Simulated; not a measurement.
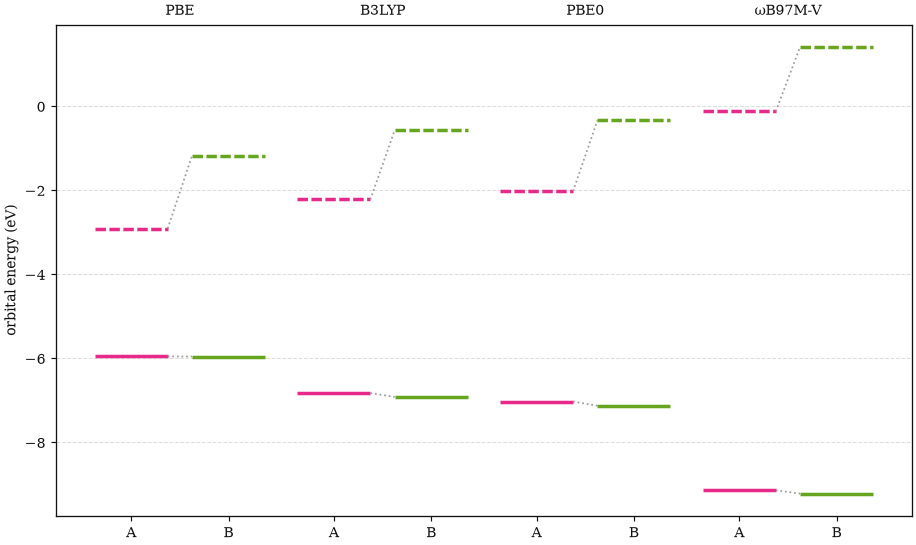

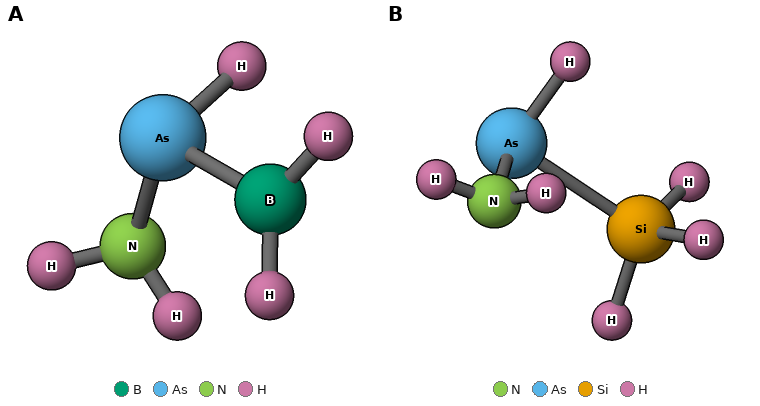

One change: A, BAsNH₅ (SMILES B[AsH]N), becomes B, SiAsNH₆ (SMILES N[AsH][SiH3]). BH₂ on As is replaced by SiH₃. HOMO (solid) and LUMO (dashed) computed in def2-TZVPP at PBE0-D4/def2-TZVP geometries, both minima by their frequencies, gas phase. Empty levels above zero depend strongly on the basis.

**What does the change do to HOMO and LUMO?**

PBE: the HOMO hardly moves, the LUMO rises by 1.73 eV, and the separation goes from 3.04 to 4.78 eV. B3LYP: the HOMO falls by 0.09 eV, the LUMO rises by 1.65 eV, and the separation goes from 4.61 to 6.35 eV. PBE0: the HOMO falls by 0.10 eV, the LUMO rises by 1.69 eV, and the separation goes from 5.01 to 6.79 eV. ωB97M-V: the HOMO falls by 0.08 eV, the LUMO rises by 1.53 eV, and the separation goes from 9.02 to 10.63 eV.

**Do the functionals agree on the effect?**

They agree on the direction for both levels; the HOMO shift lies between −0.10 and 0.00 eV and the LUMO shift between 1.53 and 1.73 eV, while the separations themselves differ by up to 6.0 eV between functionals.
